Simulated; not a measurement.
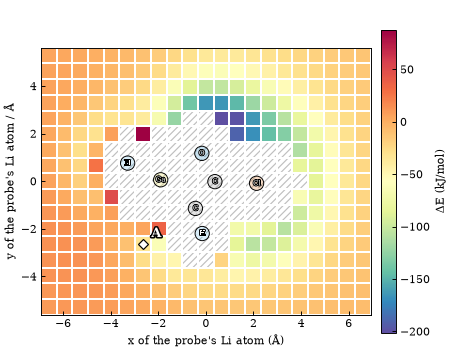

C₂H₂ClGaO (SMILES ClC1=[CH][GaH][O]1) with the probe Li+. The probe is moved over the molecule's main plane. First axis: x of the probe's Li atom. Second axis: y of the probe's Li atom. Nothing is relaxed (molecule and probe rigid). The grid has 21 × 17 points. At 77 points there is no value (left out of the scan, as a rule where atoms come close). Points are written as (first, second). Energies are in kJ/mol, from molecule and probe far apart, each relaxed in its own basis (no counterpoise correction). Energies and slopes of some neighbouring points disagree (a jump in structure or state, or too coarse a mesh). These are results of RKS PBE-D4/def2-SVP, not measurements.

The picture shows one coloured cell a grid point, labelled circles for the molecule's atoms, projected on the plane, hatched blanks where no value was computed, the point A.

Q: Which way does the force act at A, and how strong is it?

A: A, at (−2.64 Å, −2.64 Å), is not a stationary point. The computed force is 0.5 eV/Å in the plane, pointing right in the picture (components 0.50 and 0.07 eV/Å).

The run behind this (8 atoms in its input) took 23 min (wall time) on one thread of Arm Neoverse V2. Command: `dft run input.yaml --threads 1 --pin off --max-ram 2560MiB --backend cpu --events-out ev --progress --plain --runs-dir out`. The host was shared, and the program was a development build.
